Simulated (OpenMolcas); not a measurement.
# A workflow on B2H6

We compute the energy (HF/ANO-RCC-MB), then the vertical excitations (CASSCF(2,2)/ANO-RCC-VTZP), then the excited states (MC-PDFT[ftLSDA](2,2)/ANO-RCC-VTZP), then the vertical excitations (MC-PDFT[ftBLYP](2,2)/ANO-RCC-VTZP) of B2H6. 

The results are computed with OpenMolcas 26.06.

## (1) Starting point

B2H6: 8 atoms, total charge 0, spin state singlet. The coordinates come from a GFN2-xTB relaxation.

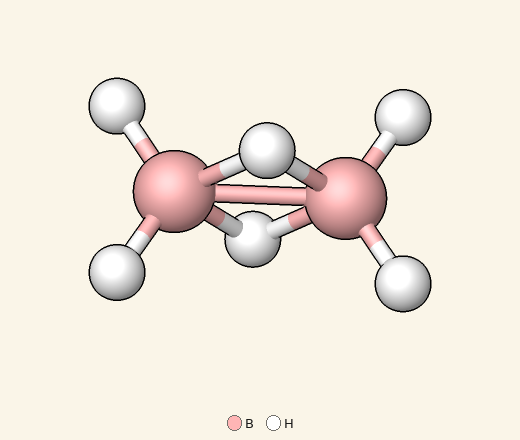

Viewed from a chosen angle; boron pink, hydrogen white.

## (2) A single-point energy at HF/ANO-RCC-MB (DKH2) (run 1)

Input file step1.input:

```
* B2H6 Hartree-Fock

&GATEWAY
  XBAS
  B.ANO-RCC-MB
  H.ANO-RCC-MB
  End of Basis
  ZMAT
  B1
  H2 1 1.174182
  H3 1 1.173924 2 117.84299
  H4 1 1.310426 3 110.89195 2 -129.2555
  B5 4 1.312862 1 87.21406 3 -113.56558
  H6 5 1.173877 4 110.80847 1 113.62076
  H7 5 1.173698 6 117.8962 4 -129.0722
  H8 5 1.311335 7 110.84618 6 129.30897
  End of ZMAT

&SEWARD
  Relativistic
  R02E00

&SCF
  PrOrbitals
  1 2
```

Launch:

```sh
export MOLCAS_MEM=1860
pymolcas step1.input > step1.log
```

The program printed:

```text
--- Start Module: gateway ---
[...]
--- Stop Module: gateway /rc=_RC_ALL_IS_WELL_ ---
--- Start Module: seward ---
[...]
      Basis functions           16
--- Stop Module: seward /rc=_RC_ALL_IS_WELL_ ---
[...]
--- Start Module: scf ---
[...]
       Convergence after   7 Iterations
[...]
::    Total SCF energy                                -52.6736703433
[...]
      Total spin, S                                     0.0000000000
[...]
      Total electronic charge=   16.000000
      Total            charge=   -0.000000
[...]
      Dipole Moment (debye):
      Origin of the operator (angstrom)=   -0.7749    0.0017   -0.4668
                   X=  8.1236E-04               Y=  1.4568E-03               Z=  3.8153E-04           Total=  1.7111E-03
      Quadrupole Moment (debye*angstrom):
[...]
--- Stop Module: scf /rc=_RC_ALL_IS_WELL_ ---
[...]
```

Run time: 2 s. Hardware: 1 thread of Arm Neoverse V1, shared host; peak memory 0.37 GiB.

## (3) The vertical excitations at CASSCF(2,2)/ANO-RCC-VTZP (DKH2, RICD fitting, 3 states averaged) (run 2)

Input file step2.inp:

```
* B2H6 CASSCF
&GATEWAY
XBAS
B.ANO-RCC-MB
H.ANO-RCC-MB
End of Basis
ZMAT
B1
H2 1 1.174182
H3 1 1.173924 2 117.84299
H4 1 1.310426 3 110.89195 2 -129.2555
B5 4 1.312862 1 87.21406 3 -113.56558
H6 5 1.173877 4 110.80847 1 113.62076
H7 5 1.173698 6 117.8962 4 -129.0722
H8 5 1.311335 7 110.84618 6 129.30897
End of ZMAT
&SEWARD
Relativistic = R02E00
&RASSCF
FileOrb = $CurrDir/step1.ScfOrb
Spin = 1
Nactel = 2 0 0
Inactive = 7
Ras2 = 2
CIRoot = 3 3 1
OrbListing = Nothing
>>> COPY $Project.RunFile RUNFIL1
>>> COPY $Project.RasOrb INPORB
&GATEWAY
XBAS
B.ANO-RCC-VTZP
H.ANO-RCC-VTZP
End of Basis
ZMAT
B1
H2 1 1.174182
H3 1 1.173924 2 117.84299
H4 1 1.310426 3 110.89195 2 -129.2555
B5 4 1.312862 1 87.21406 3 -113.56558
H6 5 1.173877 4 110.80847 1 113.62076
H7 5 1.173698 6 117.8962 4 -129.0722
H8 5 1.311335 7 110.84618 6 129.30897
End of ZMAT
RICD
&SEWARD
Relativistic = R02E00
>>> COPY $Project.RunFile RUNFIL2
&EXPBAS
&RASSCF
FileOrb = $Project.ExpOrb
Spin = 1
Nactel = 2 0 0
Inactive = 7
Ras2 = 2
CIRoot = 3 3 1
OrbListing = Nothing
```

Launch:

```sh
export MOLCAS_MEM=1860
pymolcas step2.inp > step2.log
```

The program printed:

```text
--- Start Module: gateway ---
[...]
--- Stop Module: gateway /rc=_RC_ALL_IS_WELL_ ---
[...]
      Basis functions           16
[...]
      Number of active orbitals                  2
[...]
      Spin quantum number                      0.0
[...]
      Active orbitals                            2
[...]
      Number of CSFs                             3
[...]
      Number of root(s) required                 3
[...]
      Convergence after  8 iterations
[...]
      printout of CI-coefficients larger than  0.05 for root  1
      energy=     -52.668542
      conf/sym  11     Coeff  Weight
             1  20   0.96513 0.93147
             2  ud  -0.26101 0.06813
[...]
      Natural orbitals and occupation numbers for root  1
      sym 1:   1.999572   0.000428
      Natural orbitals and occupation numbers for root  2
      sym 1:   0.999998   1.000002
      Natural orbitals and occupation numbers for root  3
      sym 1:   0.000428   1.999572
      ************************************************************************************************************************
      *                                                    Final results                                                     *
[...]
::    RASSCF root number  1 Total energy:    -52.66854217
::    RASSCF root number  2 Total energy:    -52.37802704
::    RASSCF root number  3 Total energy:    -52.01108535
[...]
      Basis functions          144
[...]
--- Start Module: expbas ---
[...]
--- Stop Module: expbas /rc=_RC_ALL_IS_WELL_ ---
--- Start Module: rasscf ---
[...]
      Convergence after 12 iterations
[...]
      Natural orbitals and occupation numbers for root  1
      sym 1:   0.000402   1.999598
      Natural orbitals and occupation numbers for root  2
      sym 1:   0.999998   1.000002
      Natural orbitals and occupation numbers for root  3
      sym 1:   1.999598   0.000402
      ************************************************************************************************************************
      *                                                    Final results                                                     *
[...]
::    RASSCF root number  1 Total energy:    -52.84505994
::    RASSCF root number  2 Total energy:    -52.54112734
::    RASSCF root number  3 Total energy:    -52.17860581
[...]
      Total electronic charge=   16.000000
      Total            charge=   -0.000000
[...]
      Dipole Moment (debye):
      Origin of the operator (angstrom)=   -0.7749    0.0017   -0.4668
                   X=  8.2659E-03               Y= -5.3904E-03               Z=  6.7037E-03           Total=  1.1930E-02
      Quadrupole Moment (debye*angstrom):
[...]
```

Run time: 20 s. Hardware: 1 thread of Arm Neoverse V1, shared host; peak memory 0.37 GiB.

The roots found:

```
excited state  energy (eV)
            1        8.270
            2       18.135
```

## (4) The excited states at MC-PDFT[ftLSDA](2,2)/ANO-RCC-VTZP (DKH2, RICD fitting, 3 states averaged) (run 3)

Input file step3.inp:

```
>>> EXPORT MOLCAS_PRINT=2

&GATEWAY
  XBAS
  B.ANO-RCC-VTZP
  H.ANO-RCC-VTZP
  End of Basis
  ZMAT
  B1
  H2 1 1.174182
  H3 1 1.173924 2 117.84299
  H4 1 1.310426 3 110.89195 2 -129.2555
  B5 4 1.312862 1 87.21406 3 -113.56558
  H6 5 1.173877 4 110.80847 1 113.62076
  H7 5 1.173698 6 117.8962 4 -129.0722
  H8 5 1.311335 7 110.84618 6 129.30897
  End of ZMAT
  RICD

&SEWARD
  Relativistic=R02E00
  GridInput
  Grid=UltraFine
  End of Grid

&RASSCF
  FileOrb=$CurrDir/step2.RasOrb
  Spin=1
  Nactel=2 0 0
  Inactive=7
  Ras2=2
  CIRoot=3 3 1
  OrbListing=Nothing
  XMSI

&MCPDFT
  KSDFT=FT:LSDA
  MSPDFT
```

Launch:

```sh
export MOLCAS_MEM=1860
pymolcas step3.inp > step3.log
```

The program printed:

```text
--- Start Module: gateway ---
[...]
--- Stop Module: gateway /rc=_RC_ALL_IS_WELL_ ---
[...]
      Basis functions          144
[...]
--- Start Module: rasscf ---
[...]
      Number of active orbitals                  2
[...]
      Spin quantum number                      0.0
[...]
      Active orbitals                            2
[...]
      Number of CSFs                             3
[...]
      Number of root(s) required                 3
[...]
      Convergence after  4 iterations
[...]
      printout of CI-coefficients larger than  0.05 for root  1
      energy=     -52.844926
      conf/sym  11     Coeff  Weight
             1  20   0.30743 0.09451
             2  ud  -0.65256 0.42583
             3  02   0.69257 0.47966
[...]
      Natural orbitals and occupation numbers for root  1
      sym 1:   0.000000   2.000000
      Natural orbitals and occupation numbers for root  2
      sym 1:   1.000000   1.000000
      Natural orbitals and occupation numbers for root  3
      sym 1:   2.000000   0.000000
      ************************************************************************************************************************
      *                                                    Final results                                                     *
[...]
::    RASSCF root number  1 Total energy:    -52.84492572
::    RASSCF root number  2 Total energy:    -52.54112760
::    RASSCF root number  3 Total energy:    -52.17873977
[...]
      Total electronic charge=   16.000000
      Total            charge=   -0.000000
[...]
      Dipole Moment (debye):
      Origin of the operator (angstrom)=   -0.7749    0.0017   -0.4668
                   X=  8.4850E-03               Y= -5.3965E-03               Z=  6.8363E-03           Total=  1.2159E-02
      Quadrupole Moment (debye*angstrom):
[...]
--- Stop Module: rasscf /rc=_RC_ALL_IS_WELL_ ---
[...]
--- Start Module: mcpdft ---
[...]
 ###    WARNING: Deprecation warning: KSDF should be replaced                ###
 ###    with FUNC keyword                                                    ###
 ###############################################################################
[...]
::    MSPDFT root number  1 Total energy:    -52.96737061
::    MSPDFT root number  2 Total energy:    -52.75982678
::    MSPDFT root number  3 Total energy:    -52.49963367
[...]
--- Stop Module: mcpdft /rc=_RC_ALL_IS_WELL_ ---
[...]
```

Wall time 24 s (1 thread of Arm Neoverse V1, shared host); peak memory 0.14 GiB.

The roots found:

```
excited state  energy (eV)
            1        5.648
            2       12.728
```

## (5) The excited states at MC-PDFT[ftBLYP](2,2)/ANO-RCC-VTZP (DKH2, RICD fitting, 3 states averaged) (run 4)

Input file step4.inp:

```
>>> EXPORT MOLCAS_PRINT=2

&GATEWAY
  XBAS
  B.ANO-RCC-VTZP
  H.ANO-RCC-VTZP
  End of Basis
  ZMAT
  B1
  H2 1 1.174182
  H3 1 1.173924 2 117.84299
  H4 1 1.310426 3 110.89195 2 -129.2555
  B5 4 1.312862 1 87.21406 3 -113.56558
  H6 5 1.173877 4 110.80847 1 113.62076
  H7 5 1.173698 6 117.8962 4 -129.0722
  H8 5 1.311335 7 110.84618 6 129.30897
  End of ZMAT
  RICD

&SEWARD
  Relativistic=R02E00

&RASSCF
  FileOrb=$CurrDir/step2.RasOrb
  Spin=1
  Nactel=2 0 0
  Inactive=7
  Ras2=2
  CIRoot=3 3 1
  OrbListing=Nothing

&MCPDFT
  KSDFT=FT:BLYP
```

Launch:

```sh
export MOLCAS_MEM=1860
pymolcas step4.inp > step4.log
```

The program printed:

```text
--- Start Module: gateway ---
[...]
--- Stop Module: gateway /rc=_RC_ALL_IS_WELL_ ---
[...]
      Basis functions          144
[...]
--- Start Module: rasscf ---
[...]
      Number of active orbitals                  2
[...]
      Spin quantum number                      0.0
[...]
      Active orbitals                            2
[...]
      Number of CSFs                             3
[...]
      Number of root(s) required                 3
[...]
      Convergence after  4 iterations
[...]
      printout of CI-coefficients larger than  0.05 for root  1
      energy=     -52.845060
      conf/sym  11     Coeff  Weight
             1  20   0.29758 0.08855
             2  ud  -0.66174 0.43790
             3  02   0.68814 0.47354
[...]
      Natural orbitals and occupation numbers for root  1
      sym 1:   0.000402   1.999598
      Natural orbitals and occupation numbers for root  2
      sym 1:   0.999998   1.000002
      Natural orbitals and occupation numbers for root  3
      sym 1:   1.999598   0.000402
      ************************************************************************************************************************
      *                                                    Final results                                                     *
[...]
::    RASSCF root number  1 Total energy:    -52.84505965
::    RASSCF root number  2 Total energy:    -52.54112760
::    RASSCF root number  3 Total energy:    -52.17860585
[...]
      Total electronic charge=   16.000000
      Total            charge=   -0.000000
[...]
      Dipole Moment (debye):
      Origin of the operator (angstrom)=   -0.7749    0.0017   -0.4668
                   X=  8.4832E-03               Y= -5.3951E-03               Z=  6.8346E-03           Total=  1.2157E-02
      Quadrupole Moment (debye*angstrom):
[...]
--- Stop Module: rasscf /rc=_RC_ALL_IS_WELL_ ---
[...]
--- Start Module: mcpdft ---
[...]
 ###    WARNING: Deprecation warning: KSDF should be replaced                ###
 ###    with FUNC keyword                                                    ###
 ###############################################################################
[...]
::    MCPDFT root number  1 Total energy:    -53.27193316
::    MCPDFT root number  2 Total energy:    -53.04835756
::    MCPDFT root number  3 Total energy:    -52.77162081
--- Stop Module: mcpdft /rc=_RC_ALL_IS_WELL_ ---
[...]
```

Run time: 21 s. Hardware: 1 thread of Arm Neoverse V1, shared host; peak memory 0.14 GiB.

The roots found:

```
excited state  energy (eV)
            1        6.084
            2       13.614
```

## (6) Summary of results

| quantity | value |
| --- | --- |
| run 1, HF/ANO-RCC-MB: total energy | -52.67367 Eh |
| run 1, HF/ANO-RCC-MB: dipole moment | 0.00 D |
| run 1, HF/ANO-RCC-MB: HOMO energy | -14.51 eV |
| run 1, HF/ANO-RCC-MB: LUMO energy | 1.58 eV |
| run 1, HF/ANO-RCC-MB: HOMO–LUMO gap | 16.09 eV |
| run 2, CASSCF(2,2)/ANO-RCC-VTZP: energy of the lowest of 3 roots | -52.84506 Eh |
| run 2, CASSCF(2,2)/ANO-RCC-VTZP: dipole moment (CASSCF density) | 0.00 D |
| run 2, CASSCF(2,2)/ANO-RCC-VTZP: lowest excitation energy within this active space | 8.27 eV |
| run 3, MC-PDFT[ftLSDA](2,2)/ANO-RCC-VTZP: energy of the lowest of 3 roots | -52.96737 Eh |
| run 3, MC-PDFT[ftLSDA](2,2)/ANO-RCC-VTZP: lowest excitation energy within this active space | 5.65 eV |
| run 4, MC-PDFT[ftBLYP](2,2)/ANO-RCC-VTZP: energy of the lowest of 3 roots | -53.27193 Eh |
| run 4, MC-PDFT[ftBLYP](2,2)/ANO-RCC-VTZP: dipole moment (CASSCF density) | 0.00 D |
| run 4, MC-PDFT[ftBLYP](2,2)/ANO-RCC-VTZP: lowest excitation energy within this active space | 6.08 eV |

**Reading.** Mulliken charges (run 1, HF/ANO-RCC-MB) run from -0.23 on B5 to +0.08 on H2. The basis has no diffuse functions, so Rydberg states are missing or pushed up, and the true lowest state may lie lower.
